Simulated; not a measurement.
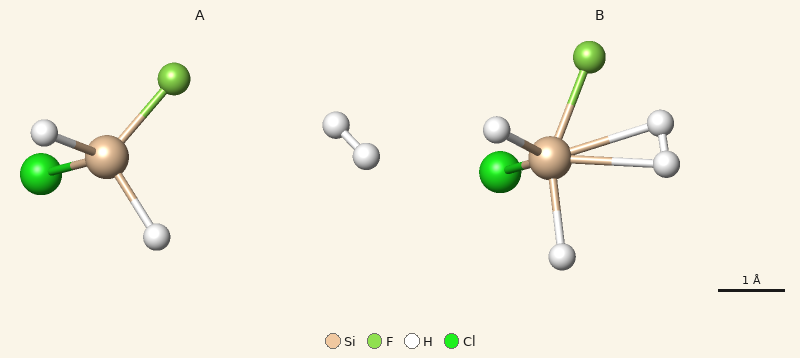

Two geometries of SiH4ClF (started from a transition state, displaced along its imaginary mode), drawn at one scale. One is the start of a relaxation, the other its converged end. A ball-and-stick model, seen at a tilt.

The calculation used RKS PBE0-D4/def2-TZVP. Set-up: force threshold 0.005 eV/Å; at most 200 steps.

Which geometry has the lower energy?

Structure A is the relaxed one. Over 20 accepted moves (21 points after the start) the energy falls by 206.9 kJ/mol. Largest force component: 5.1 eV/Å at the start, 0.0033 eV/Å at the end. The line search rejected the trial step at point 14 of the run, counted from 0. The forces were under the threshold at step 13 (counted from 0), but the run went on from there. An H atom moves most after the best rigid fit: 1.61 Å. Largest moves by element: H 1.61 Å, Cl 0.91 Å, Si 0.70 Å, F 0.41 Å. Some distances before and after: H–Si 1.824 → 4.118 Å, H–Si 1.779 → 3.623 Å, F–Si 1.692 → 1.591 Å, H–H 0.668 → 0.747 Å. Bonds break: H–Si (1.78 → 3.62 Å). Among the angles between lasting bonds that change: F–Si–H 152.6° → 108.3°, F–Si–Cl 93.2° → 108.7°, F–Si–H 94.2° → 108.2°.

Time and hardware: the PBE0-D4/def2-TZVP run behind this (7 atoms in its input) needed 42 s on 2 threads of Arm Neoverse V1. The command was `dft run in.yaml --threads 2 --pin off --events-out ev --progress --plain --max-ram 4352MiB`. The host was shared, so the time is rough. The program was a development build.
